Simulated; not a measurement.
# A hypothetical structure for As3P

This structure for As3P is made up. Its elements were placed in a known structure type with a cell scaled to their sizes. What cell does the guess relax to, and how far off was it?

Method: DFT, r2SCAN, plane-wave PAW, files of the set soft_1, scalar-relativistic, no spin, cell and ions relaxed at zero pressure; PAW set soft_1, in the first sound run; inputs show where later runs differ.

**1. The starting structure**

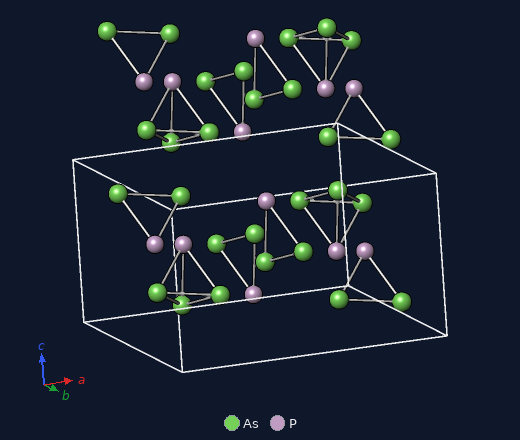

Start, viewed from a free direction; arsenic green, phosphorus pink. 1×1×2 cells are drawn. This picture shows the conventional cell, with its axes. Some periodic images of atoms are drawn too.

**2. Relaxing cell and atoms**

The guess takes its coordinates from another compound and its volume from a rule, so the cell and any free coordinates are relaxed together.

File input.yaml:

```yaml
crystal:
  lattice:
    - [4.912, -4.399, 0.0]
    - [4.912, 4.399, 0.0]
    - [-0.132274482, 0.0, 5.74047624]
  atoms:
    - { symbol: As, position: [0.7746, 0.5242, 0.2642] }
    - { symbol: As, position: [0.4758, 0.2254, 0.7358] }
    - { symbol: As, position: [0.2254, 0.4758, 0.7358] }
    - { symbol: As, position: [0.5242, 0.7746, 0.2642] }
    - { symbol: As, position: [0.1603, 0.1603, 0.7546] }
    - { symbol: As, position: [0.8397, 0.8397, 0.2454] }
    - { symbol: P, position: [0.2859, 0.2859, 0.4149] }
    - { symbol: P, position: [0.7141, 0.7141, 0.5851] }
kpoints:
  mp_grid: { grid: [4, 4, 5] }
scf:
  occupations: { method: fermi_dirac, width: 0.05 }
hamiltonian:
  xc: r2scan
  pseudopotentials: { kind: paw, paw: { folder: soft_1 } }
relax:
  f_tol: 0.015
  max_steps: 70
  cell: {}
output:
  forces: true
  stress: true
```

On the command line:

```
dft run input.yaml --threads 4 --pin off --max-ram 10240MiB --backend cpu --events-out ev --progress --plain --runs-dir out
```

Numbers of over 12 decimals in the logs are rounded to 6 here.

The log of the run:

```text
Engine: dft, aarch64-unknown-linux-gnu
Pseudopotentials: kind: paw
Pseudopotential: As, paw, valence charge 15, recommended cutoff 500 eV (meta_gga), soft_1/As.paw
Pseudopotential: P, paw, valence charge 5, recommended cutoff 500 eV (meta_gga), soft_1/P.paw
Functional definition: r2SCAN
  parameter k0 = 0.174
  parameter k1 = 0.065
  parameter a1 = 4.9479
  exchange = r2scan_x(k0 = k0, k1 = k1, a1 = a1)
  correlation = r2scan_c
Crystal: 8 atoms, lattice volume = 248.079 Å³
Basis set: ecut = 500 eV, 6269 PW (Γ), exchange–correlation on 200×200×180 points (64 copies of the dense FFT grid, shifted against one another)
Bands: 60, of which v1, the nominal top of the filled ones, is band 50 counted from 1 (49 counted from 0)
Symmetry: 4 space group operations
Space group: C2/m (ITA 12), of the structure as read, at distance tolerance 6.3e-5 Å
k-points: 27 of 80
Non-local potential: As, projectors of the file, l = 0: 2, l = 1: 2, l = 2: 3, l = 3: 1
Non-local potential: P, projectors of the file, l = 0: 2, l = 1: 2, l = 2: 1
PAW form: soft (Blöchl's): semilocal exchange-correlation on the pseudo side does not see the compensation charge
PAW frozen core: As, regenerated for the run's functional (the file was generated under x = pbe(κ = 0.804, μ = 0.219515), c = pbe(β = 0.066725))
PAW frozen core: P, regenerated for the run's functional (the file was generated under x = pbe(κ = 0.804, μ = 0.219515), c = pbe(β = 0.066725))
PAW one-centre angular grid: As, 590 points (default); XC on 160 Gauss nodes
PAW one-centre angular grid: P, 302 points (default); XC on 160 Gauss nodes
Initial density: superposition of atomic densities (chi_scale 0.1, normalization cell, long waves kept (reshape's long-wave potential 0.00 eV rms))
Initial wavefunctions: pseudopotential atomic-orbital guess
Functional: x = r2scan, c = r2scan; τ floored in thin density (d = 2e-4 eV/Å³)
iter 1 solved again at ethr=3.04e-3 eV; its pass at ethr=3.10e-3 eV (dr2=3.04e0 eV) is discarded
SCF iter   1: F=—  HF=-30702.613332 eV  |F-HF|=—  |Δ(HF+E_count)|=         —  Δρ=2.69e-2  dr2=3.11e0  dr2_τ=1.53e-1  ethr=3.04e-3  ⟨swp⟩=1.0  Hψ=9231  notcnv=0
preconditioner: auto → Resta (q_TF=auto, 2.345 Å⁻¹)  ε∞=3.5  [insulator: Δε(μ)=3.467 eV  Ē_g=8.876 eV  σ=0.050 eV  W_gap=1.00  n_scr=56 (ndim 8)  ℏωp=14.1 eV  f_vac=0.114  D(μ)=0.00/eV (n_scr^D=0)  ε∞_Penn≈3.5]
SCF iter   2: F=—  HF=-30702.185340 eV  |F-HF|=—  |Δ(HF+E_count)|=   4.28e-1  Δρ=1.52e-2  dr2=7.37e-1  dr2_τ=7.19e-3  ethr=3.04e-3  ⟨swp⟩=3.0  Hψ=2561  notcnv=0
SCF iter   3: F=—  HF=-30702.063898 eV  |F-HF|=—  |Δ(HF+E_count)|=   1.21e-1  Δρ=3.84e-3  dr2=4.49e-2  dr2_τ=5.95e-4  ethr=7.37e-4  ⟨swp⟩=4.0  Hψ=3599  notcnv=0  defer=58
SCF iter   4: F=—  HF=-30702.053518 eV  |F-HF|=—  |Δ(HF+E_count)|=   1.04e-2  Δρ=1.76e-3  dr2=9.61e-3  dr2_τ=1.26e-4  ethr=4.49e-5  ⟨swp⟩=2.9  Hψ=3252  notcnv=0  defer=58
SCF iter   5: F=—  HF=-30702.057383 eV  |F-HF|=—  |Δ(HF+E_count)|=   3.87e-3  Δρ=4.32e-4  dr2=6.90e-4  dr2_τ=2.65e-5  ethr=9.61e-6  ⟨swp⟩=2.0  Hψ=2302  notcnv=0  defer=58
SCF iter   6: F=—  HF=-30702.057664 eV  |F-HF|=—  |Δ(HF+E_count)|=   2.80e-4  Δρ=1.63e-4  dr2=8.28e-5  dr2_τ=1.93e-6  ethr=6.90e-7  ⟨swp⟩=2.0  Hψ=2067  notcnv=0  defer=58
SCF iter   7: F=—  HF=-30702.057776 eV  |F-HF|=—  |Δ(HF+E_count)|=   1.12e-4  Δρ=4.42e-5  dr2=6.11e-6  dr2_τ=1.27e-7  ethr=8.28e-8  ⟨swp⟩=2.9  Hψ=2886  notcnv=0  defer=58
SCF iter   8: F=—  HF=-30702.057778 eV  |F-HF|=—  |Δ(HF+E_count)|=   2.30e-6  Δρ=1.07e-5  dr2=6.64e-7  dr2_τ=9.31e-9  ethr=6.11e-9  ⟨swp⟩=2.0  Hψ=2918  notcnv=0  defer=58
SCF iter   9: F=—  HF=-30702.057778 eV  |F-HF|=—  |Δ(HF+E_count)|=   1.45e-7  Δρ=5.53e-6  dr2=1.39e-7  dr2_τ=2.49e-9  ethr=1.00e-10  ⟨swp⟩=6.0  Hψ=6631  notcnv=0
SCF iter  10: F=-30702.057778 eV  HF=-30702.057778 eV  |F-HF|=4.36e-9  |Δ(HF+E_count)|=   1.45e-8  Δρ=2.12e-6  dr2=1.59e-8  dr2_τ=1.58e-10  ethr=1.00e-10  ⟨swp⟩=5.0  Hψ=6098  notcnv=0
SCF 1 converged in 10 iterations: F = -30702.057778 eV  dr2 = 1.59e-8
  greatest PAW one-centre occupation: 0.999 electrons in one spin orbital (limit 2), on the As atom at site 5 (counted from 0), in its partial waves of l = 2
relax step   1: F+E_penalty+E_count = -30702.05777829 eV  Δ(F+E_penalty+E_count) = +0.000e0 eV  max|allowed force component| = 6.584e0 eV/Å  Δτ_max = 0.0000 Å  P = +11.908 GPa  Ω = 248.079 Å³  (10 SCF iters, dr2 threshold 1.00e-7 eV, accepted)
Crystal: 8 atoms, lattice volume = 249.841 Å³
Basis set: ecut = 500 eV, 6331 PW (Γ), exchange–correlation on 200×200×180 points (64 copies of the dense FFT grid, shifted against one another)
Initial density: handed on by an earlier stage of this run
Initial wavefunctions: those handed on with the density
iter 1 solved again at ethr=3.36e-4 eV; its pass at ethr=3.10e-3 eV (dr2=3.36e-1 eV) is discarded
SCF iter   1: F=—  HF=-30704.402948 eV  |F-HF|=—  |Δ(HF+E_count)|=         —  Δρ=1.37e-2  dr2=3.35e-1  dr2_τ=3.10e-1  ethr=3.36e-4  ⟨swp⟩=1.6  Hψ=9225  notcnv=0
preconditioner: auto → Resta (q_TF=auto, 2.342 Å⁻¹)  ε∞=3.6  [insulator: Δε(μ)=2.577 eV  Ē_g=9.138 eV  σ=0.050 eV  W_gap=1.00  n_scr=56 (ndim 8)  ℏωp=14.9 eV  f_vac=0.149  D(μ)=0.00/eV (n_scr^D=0)  ε∞_Penn≈3.6]
SCF iter   2: F=—  HF=-30704.486322 eV  |F-HF|=—  |Δ(HF+E_count)|=   8.34e-2  Δρ=7.66e-3  dr2=9.78e-2  dr2_τ=1.71e-3  ethr=3.35e-4  ⟨swp⟩=3.5  Hψ=2713  notcnv=0
SCF iter   3: F=—  HF=-30704.486895 eV  |F-HF|=—  |Δ(HF+E_count)|=   5.74e-4  Δρ=1.52e-3  dr2=8.36e-3  dr2_τ=2.14e-4  ethr=9.78e-5  ⟨swp⟩=4.0  Hψ=3602  notcnv=0
SCF iter   4: F=—  HF=-30704.483600 eV  |F-HF|=—  |Δ(HF+E_count)|=   3.29e-3  Δρ=6.64e-4  dr2=1.05e-3  dr2_τ=1.45e-5  ethr=8.36e-6  ⟨swp⟩=2.0  Hψ=3237  notcnv=0
SCF iter   5: F=—  HF=-30704.483834 eV  |F-HF|=—  |Δ(HF+E_count)|=   2.33e-4  Δρ=1.55e-4  dr2=9.47e-5  dr2_τ=1.41e-6  ethr=1.05e-6  ⟨swp⟩=2.0  Hψ=2160  notcnv=0
SCF iter   6: F=—  HF=-30704.483938 eV  |F-HF|=—  |Δ(HF+E_count)|=   1.04e-4  Δρ=6.91e-5  dr2=1.48e-5  dr2_τ=2.50e-7  ethr=9.47e-8  ⟨swp⟩=3.0  Hψ=2970  notcnv=0
SCF iter   7: F=—  HF=-30704.483946 eV  |F-HF|=—  |Δ(HF+E_count)|=   8.06e-6  Δρ=2.55e-5  dr2=3.73e-6  dr2_τ=7.30e-8  ethr=1.48e-8  ⟨swp⟩=2.0  Hψ=2970  notcnv=0
SCF iter   8: F=-30704.483946 eV  HF=-30704.483946 eV  |F-HF|=2.88e-7  |Δ(HF+E_count)|=   2.54e-7  Δρ=8.18e-6  dr2=3.25e-7  dr2_τ=6.88e-9  ethr=8.00e-10  ⟨swp⟩=4.0  Hψ=6820  notcnv=0
SCF 2 converged in 8 iterations: F = -30704.483946 eV  dr2 = 3.25e-7
  greatest PAW one-centre occupation: 0.999 electrons in one spin orbital (limit 2), on the As atom at site 3 (counted from 0), in its partial waves of l = 2
[...]
SCF iter   5: F=—  HF=-30704.541753 eV  |F-HF|=—  |Δ(HF+E_count)|=   5.91e-5  Δρ=1.63e-4  dr2=9.27e-5  dr2_τ=8.73e-7  ethr=3.82e-7  ⟨swp⟩=2.0  Hψ=2941  notcnv=0  defer=1
SCF iter   6: F=—  HF=-30704.541768 eV  |F-HF|=—  |Δ(HF+E_count)|=   1.53e-5  Δρ=5.15e-5  dr2=1.02e-5  dr2_τ=1.10e-7  ethr=9.27e-8  ⟨swp⟩=2.0  Hψ=2942  notcnv=0  defer=1
SCF iter   7: F=-30704.541776 eV  HF=-30704.541775 eV  |F-HF|=5.78e-7  |Δ(HF+E_count)|=   7.17e-6  Δρ=1.51e-5  dr2=7.25e-7  dr2_τ=9.89e-9  ethr=8.00e-10  ⟨swp⟩=4.0  Hψ=6846  notcnv=0
SCF 3 converged in 7 iterations: F = -30704.541776 eV  dr2 = 7.25e-7
  greatest PAW one-centre occupation: 0.999 electrons in one spin orbital (limit 2), on the As atom at site 2 (counted from 0), in its partial waves of l = 2
relax step   3: F+E_penalty+E_count = -30704.54177576 eV  Δ(F+E_penalty+E_count) = -5.783e-2 eV  max|allowed force component| = 1.816e-1 eV/Å  Δτ_max = 0.1949 Å  P = +0.401 GPa  Ω = 253.840 Å³  energy of the carried Pulay correction = -5.220e-4 eV  (7 SCF iters, dr2 threshold 8.00e-7 eV, accepted)
[...]
relax step   4: F+E_penalty+E_count = -30704.56503539 eV  Δ(F+E_penalty+E_count) = -2.326e-2 eV  max|allowed force component| = 3.953e-2 eV/Å  Δτ_max = 0.0725 Å  P = -0.031 GPa  Ω = 253.873 Å³  energy of the carried Pulay correction = -5.249e-4 eV  (7 SCF iters, dr2 threshold 8.00e-7 eV, accepted)
[...]
relax step   5: F+E_penalty+E_count = -30704.56712030 eV  Δ(F+E_penalty+E_count) = -2.085e-3 eV  max|allowed force component| = 2.838e-2 eV/Å  Δτ_max = 0.0285 Å  P = +0.010 GPa  Ω = 252.755 Å³  energy of the carried Pulay correction = -4.245e-4 eV  (7 SCF iters, dr2 threshold 9.76e-8 eV, accepted)
[...]
relax step   6: F+E_penalty+E_count = -30704.57122733 eV  Δ(F+E_penalty+E_count) = -4.107e-3 eV  max|allowed force component| = 1.912e-2 eV/Å  Δτ_max = 0.0425 Å  P = +0.015 GPa  Ω = 250.973 Å³  energy of the carried Pulay correction = -2.637e-4 eV  (7 SCF iters, dr2 threshold 5.04e-8 eV, accepted)
[...]
relax step   7: F+E_penalty+E_count = -30704.57210578 eV  Δ(F+E_penalty+E_count) = -8.785e-4 eV  max|allowed force component| = 1.871e-2 eV/Å  Δτ_max = 0.0271 Å  P = -0.018 GPa  Ω = 249.777 Å³  energy of the carried Pulay correction = -1.551e-4 eV  (7 SCF iters, dr2 threshold 2.28e-8 eV, accepted)
[...]
relax step   8: F+E_penalty+E_count = -30704.57213357 eV  Δ(F+E_penalty+E_count) = -2.779e-5 eV  max|allowed force component| = 6.221e-3 eV/Å  Δτ_max = 0.0070 Å  P = -0.015 GPa  Ω = 250.349 Å³  energy of the carried Pulay correction = -2.071e-4 eV  (6 SCF iters, dr2 threshold 2.19e-8 eV, accepted)
Initial wavefunctions: pseudopotential atomic-orbital guess (no wavefunctions were taken with the density)
iter 1 solved again at ethr=1.49e-6 eV; its pass at ethr=3.10e-3 eV (dr2=1.49e-3 eV) is discarded
SCF iter   1: F=—  HF=-30704.572306 eV  |F-HF|=—  |Δ(HF+E_count)|=         —  Δρ=2.59e-5  dr2=3.31e-7  dr2_τ=2.38e-7  ethr=1.49e-6  ⟨swp⟩=4.0  Hψ=10390  notcnv=0
eigensolver tolerance schedule: the retry pair's looser diagonalisation over-reported the residual by 4498.07 of it (diagonalisation noise at an unbounded share of the residual, at the tolerance the schedule requests for it); recorded, not acted on — ethr = c·dr2/N_el stays at c = 1.0e-1
preconditioner: auto → Resta (q_TF=auto, 2.341 Å⁻¹)  ε∞=3.7  [insulator: Δε(μ)=2.588 eV  Ē_g=9.062 eV  σ=0.050 eV  W_gap=1.00  n_scr=56 (ndim 8)  ℏωp=14.8 eV  f_vac=0.135  D(μ)=0.00/eV (n_scr^D=0)  ε∞_Penn≈3.7]
SCF iter   2: F=—  HF=-30704.572369 eV  |F-HF|=—  |Δ(HF+E_count)|=   6.25e-5  Δρ=1.36e-5  dr2=1.07e-7  dr2_τ=8.33e-8  ethr=3.31e-10  ⟨swp⟩=3.8  Hψ=3683  notcnv=0
SCF iter   3: F=—  HF=-30704.572370 eV  |F-HF|=—  |Δ(HF+E_count)|=   1.60e-6  Δρ=7.48e-6  dr2=2.53e-8  dr2_τ=2.32e-8  ethr=1.07e-10  ⟨swp⟩=2.0  Hψ=2120  notcnv=0
SCF iter   4: F=—  HF=-30704.572371 eV  |F-HF|=—  |Δ(HF+E_count)|=   6.73e-7  Δρ=5.78e-7  dr2=1.03e-9  dr2_τ=9.03e-11  ethr=2.53e-11  ⟨swp⟩=3.4  Hψ=3485  notcnv=0
SCF iter   5: F=—  HF=-30704.572371 eV  |F-HF|=—  |Δ(HF+E_count)|=  5.46e-11  Δρ=2.87e-7  dr2=3.05e-10  dr2_τ=1.62e-11  ethr=1.03e-12  ⟨swp⟩=2.0  Hψ=2970  notcnv=0
SCF iter   6: F=-30704.572371 eV  HF=-30704.572371 eV  |F-HF|=3.64e-11  |Δ(HF+E_count)|=  2.04e-10  Δρ=1.10e-7  dr2=4.05e-11  dr2_τ=8.84e-13  ethr=1.00e-12  ⟨swp⟩=4.3  Hψ=5640  notcnv=0
SCF 9 converged in 6 iterations: F = -30704.572371 eV  dr2 = 4.05e-11
relax step   9: F+E_penalty+E_count = -30704.57237106 eV  Δ(F+E_penalty+E_count) = -2.375e-4 eV  max|allowed force component| = 6.237e-3 eV/Å  Δτ_max = 0.0000 Å  P = -0.015 GPa  Ω = 250.349 Å³  stress off target by 2.15e-2 GPa  SCF on the basis re-selected at this cell (its energy is not comparable with the rows above)  (6 SCF iters)
basis re-selected at this cell: Δ(F+E_penalty+E_count) = -2.375e-4 eV, ΔP = +0.001 GPa vs the last step (what re-selecting the basis moved, of the pressure what is left beyond the Pulay correction that the steps carried, after the strain that the cell walked since its last selection, with what the two solves' SCF thresholds leave and, on support functions, any second-order correction that the steps lacked; it is no m [...]
SCF converged after 6 iterations
Free energy (F): -30704.572371 eV
Harris-Foulkes:  -30704.572371 eV  (|F-HF|=3.64e-11)
Internal energy: -30704.572371 eV  (E = F + TS)
E sigma→0 (E₀):  -30704.572371 eV
Fermi energy:    4.464328 eV
--- Per-component energies (eV) ---
  E_band       = -1997.099504
  E_kinetic    = 710.376014
  E_local      = -16305.444240  (includes V_loc(G=0)·N_el)
  E_nonlocal   = -2293.616451
  E_hartree    = 8604.892339
  E_xc         = -527.161701
  E_vxc        = -595.094187  (∫ρ·V_xc dr)
  E_paw        = -13279.538022  (= ΣΔE_a)
  E_vpaw       = -755.505721  (= ΣTr[D̂ρ^β])
  E_aug_tail   = 0.000110  (compensation charges beyond the density's cutoff)
  E_vtau       = 32.400186  (kinetic-family band-sum trace: ∫τ·v_τ [+ j·A + Jᵃ·Aᵃ] dr)
  E_ewald      = -7605.154371
  E_core_change = -8.926050  (= ΣΔE_core)
  E_smearing   = -0.000000  (= −TS)
  E_closure    = -0.000000  (closes the sum)
  Σ components = -30704.572371   (vs F -30704.572371, Δ=0.00e0)
--- Forces (eV/Å), atoms counted from 1 ---
  atom   1  As     0.00256138    -0.00023372    -0.00071903
  atom   2  As    -0.00256138    -0.00023372     0.00071903
  atom   3  As    -0.00256138     0.00023372     0.00071903
  atom   4  As     0.00256138     0.00023372    -0.00071903
  atom   5  As     0.00623742    -0.00000000    -0.00052003
  atom   6  As    -0.00623742     0.00000000     0.00052003
  atom   7  P     -0.00204429     0.00000000     0.00205631
  atom   8  P      0.00204429    -0.00000000    -0.00205631
  max |Σ_I F_I| component: 8.67e-19 eV/Å
--- Stress (GPa, compression-positive) ---
       -0.020940      -0.000000       0.002440
       -0.000000      -0.013529       0.000000
        0.002440       0.000000      -0.009780
  P = ⅓ Tr σ = -0.0147 GPa (-0.147 kbar)
--- Relaxed structure (8 steps of the walk, 8 accepted, 1 SCFs on fresh bases) ---
  F+E_penalty+E_count = -30704.57237106 eV   max|allowed force component| = 6.237e-3 eV/Å   (the final SCF, on the basis selected at the relaxed cell)
  cell:  # Å, volume = 250.3491 Å³
    - [4.894943, -4.406534, 0.095730]
    - [4.894943, 4.406534, 0.095730]
    - [-0.019939, -1.3851958687562067e-17, 5.802860]
  atoms:
    - { symbol: As, position: [0.783659, 0.508468, 0.247473] }
    - { symbol: As, position: [0.491532, 0.216341, 0.752527] }
    - { symbol: As, position: [0.216341, 0.491532, 0.752527] }
    - { symbol: As, position: [0.508468, 0.783659, 0.247473] }
    - { symbol: As, position: [0.139008, 0.139008, 0.748208] }
    - { symbol: As, position: [0.860992, 0.860992, 0.251792] }
    - { symbol: P, position: [0.287420, 0.287420, 0.432018] }
    - { symbol: P, position: [0.712580, 0.712580, 0.567982] }
```

Wall time 96 s (4 threads of Arm Neoverse V2, shared host); peak memory 1.4 GiB; 6.2 min of CPU time.

Step by step:

```csv
step,energy less that of the first step (eV),largest force component (eV/Å),pressure (GPa),volume (Å³)
1,0.0000,6.5838,11.91,248.08
2,-2.4262,0.7826,1.89,249.84
3,-2.4840,0.1816,0.40,253.84
4,-2.5073,0.0395,-0.03,253.87
5,-2.5093,0.0284,0.01,252.75
6,-2.5134,0.0191,0.01,250.97
7,-2.5143,0.0187,-0.02,249.78
8,-2.5144,0.0062,-0.02,250.35
9*,-2.5146,0.0062,-0.01,250.35
```

Relaxation steps marked * repeat the geometry before them on a plane-wave basis chosen anew for their cell, so energy and pressure can jump there.

The run keeps the 4 symmetry operations that it works with, so distortions that break them were not tested.

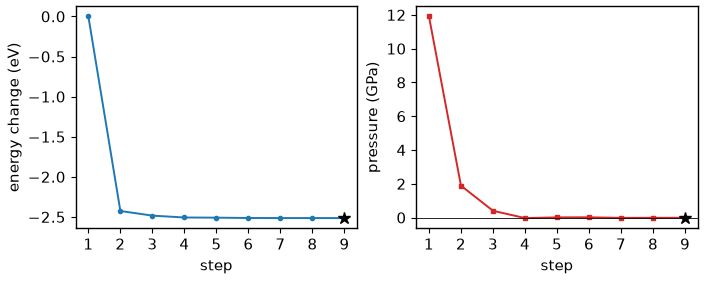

Energy and pressure along the relaxation. Stars mark steps on a basis chosen anew.

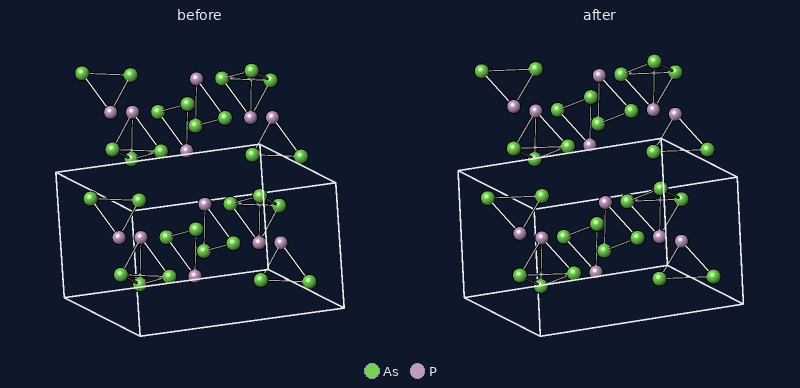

Before and after, at one scale.

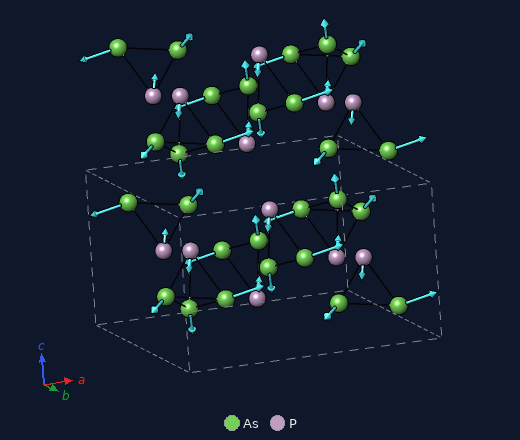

Displacements in the relaxation, exaggerated, measured against the changing cell; the longest in the cell stands for 0.21 Å. 1×1×2 conventional cells are drawn. Some periodic images of atoms are drawn too.

```
     cell as run  before  after  change
           a (Å)   6.594  6.587  -0.1 %
           b (Å)   6.594  6.587  -0.1 %
           c (Å)   5.742  5.803  +1.1 %
           α (°)   90.98  89.31  -1.8 %
           β (°)   90.98  89.31  -1.8 %
           γ (°)   83.69  83.98  +0.3 %
volume (Å³/atom)   31.01  31.29  +0.9 %
```

The atoms that moved most (Å, as changes of fractional coordinates times the final cell):

```csv
atom,dx,dy,dz,length
As6,0.208,0.000,0.041,0.212
As5,-0.208,0.000,-0.041,0.212
As1,-0.032,-0.109,-0.098,0.150
As4,-0.032,0.109,-0.098,0.150
As3,0.032,0.109,0.098,0.150
As2,0.032,-0.109,0.098,0.150
P7,0.015,0.000,0.100,0.101
P8,-0.015,0.000,-0.100,0.101
```

Numbers from this step:

```yaml
free_energy: -30704.5724 eV
fermi_energy: 4.464 eV
gap_by_band_count: 2.588 eV
electrons: 100
symmetry_operations: 4
pressure: -0.01475 GPa
```

Shortest distances by pair of elements, guess and relaxed (not always the same contact):

```csv
pair,guess (Å),relaxed (Å)
As–P,2.227,2.322
As–As,2.175,2.425
P–P,4.297,4.250
```

The relaxation ends with a largest force component of 0.0062 eV/Å and a pressure of -0.01 GPa.

[end of part 1 of 2]

[Logs are printed without paths, hosts, clocks, repeated set-up lines and the standing remarks that a program may print on its own settings, such as how far it seeks lower states.]

[Hosts, paths, dates, database ids (printed as entryN), source tags and the programs' standing remarks are cut or masked in the printed files.]
